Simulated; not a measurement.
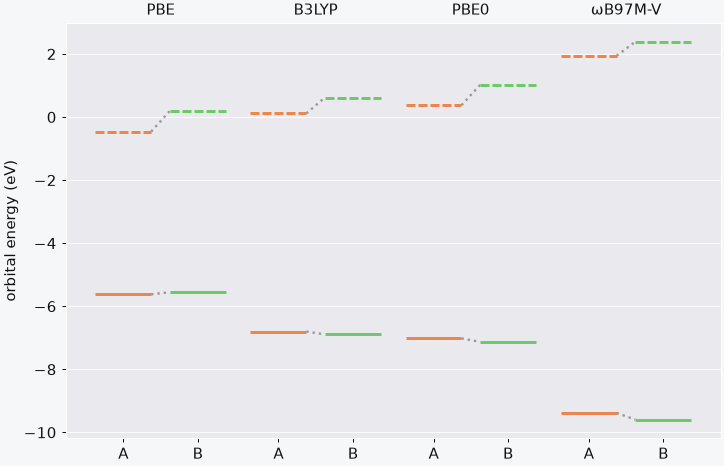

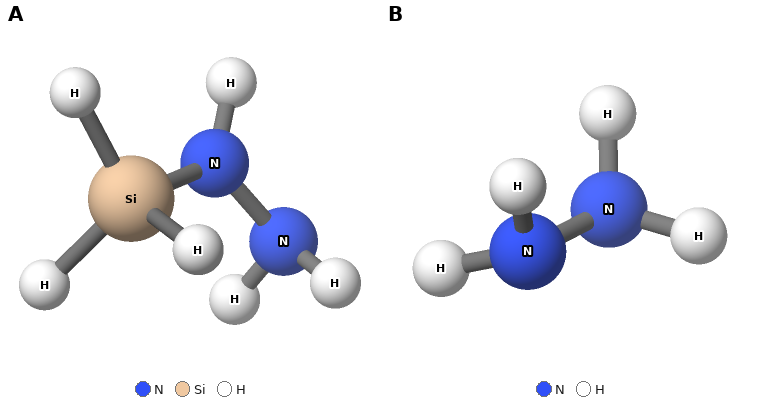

One change: A, SiN₂H₆ (SMILES NN[SiH3]), becomes B, N₂H₄ (SMILES NN). SiH₃ on N is replaced by H. HOMO (solid) and LUMO (dashed) computed in def2-TZVPP at PBE0-D4/def2-TZVP geometries, both minima by their frequencies, gas phase. Empty levels above zero depend strongly on the basis.

Q: What does the change do to HOMO and LUMO?

A: PBE: the HOMO rises by 0.07 eV, the LUMO rises by 0.65 eV, and the separation goes from 5.16 to 5.75 eV. B3LYP: the HOMO falls by 0.09 eV, the LUMO rises by 0.50 eV, and the separation goes from 6.92 to 7.51 eV. PBE0: the HOMO falls by 0.11 eV, the LUMO rises by 0.64 eV, and the separation goes from 7.40 to 8.15 eV. ωB97M-V: the HOMO falls by 0.21 eV, the LUMO rises by 0.44 eV, and the separation goes from 11.33 to 11.98 eV.

Q: Do the functionals agree on the effect?

A: Not on every direction; the HOMO shift lies between −0.21 and 0.07 eV and the LUMO shift between 0.44 and 0.65 eV, while the separations themselves differ by up to 6.2 eV between functionals.
